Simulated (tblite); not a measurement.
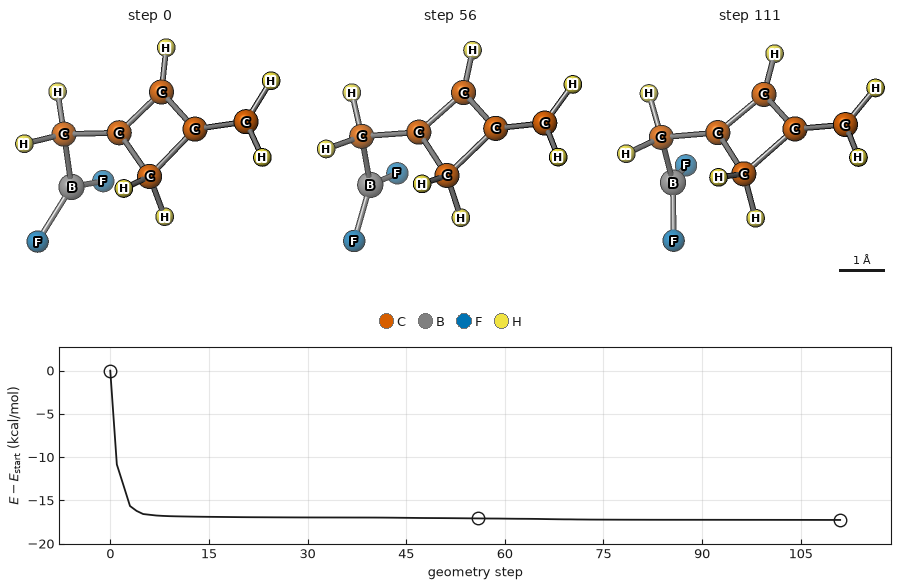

Frames of a relaxation of C6H7BF2, marked on the history of the run. A ball-and-stick model, seen from a free direction.

These are results of GFN2-xTB geometry optimisation, gas phase in tblite, not measurements. 

Q: Describe the path.

A: After 111 geometry steps the energy has fallen by 17.3 kcal/mol. The atom that moves furthest after the best rigid fit is an F atom (0.82 Å). By element the largest moves are F 0.82 Å, H 0.40 Å, C 0.19 Å, B 0.16 Å. Near-neighbour distances that change, for instance: B–F 1.452 → 1.317 Å, C–C 1.485 → 1.527 Å, C–H 1.124 → 1.091 Å, C–C 1.343 → 1.320 Å. Among the angles between lasting bonds that change: C–C–H 111.1° → 115.5°, C–C–C 134.4° → 130.2°, C–C–H 130.5° → 134.3°. Among other motions, torsion angles change about B–C by about 25°. Cost: 1.1 s on 1 thread of Arm Neoverse N1 (shared host). From step 0 to 56: an F atom moves most (0.38 Å), energy −17.1 kcal/mol. From step 56 to 111: an F atom moves most (0.44 Å), energy −0.18 kcal/mol.
